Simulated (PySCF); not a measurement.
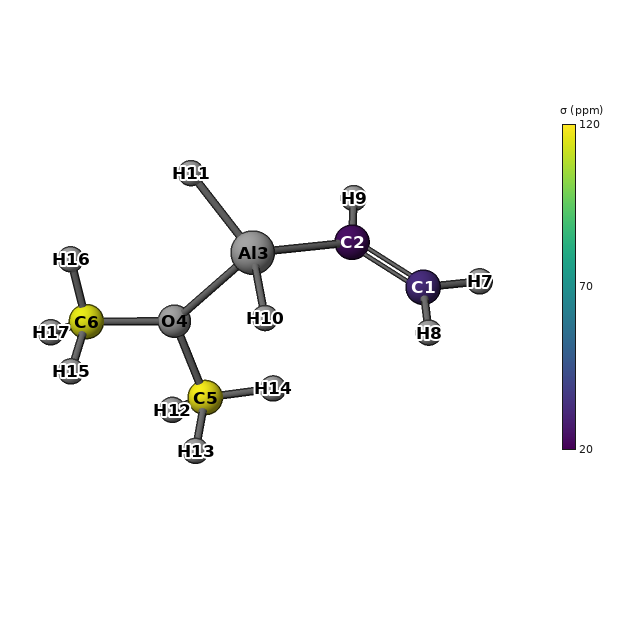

Atoms are coloured by their isotropic NMR shieldings (C only, the others grey). The geometry was computed by an optimisation with PBE0-D3(BJ)/def2-SVP. No frequency run is at hand to confirm it as a minimum. Level of theory: GIAO PBE/pcSseg-1 NMR shielding, non-relativistic, gas phase (PySCF 2.14.0).

Give the isotropic NMR shieldings of the C atoms atom by atom.

```csv
atom,σ (ppm)
C1,32.8
C2,24.1
C5,117.5
C6,115.5
```

The PBE/pcSseg-1 NMR shielding run behind this (17 atoms in its input) took 19 s of wall time on one thread (processor not recorded).
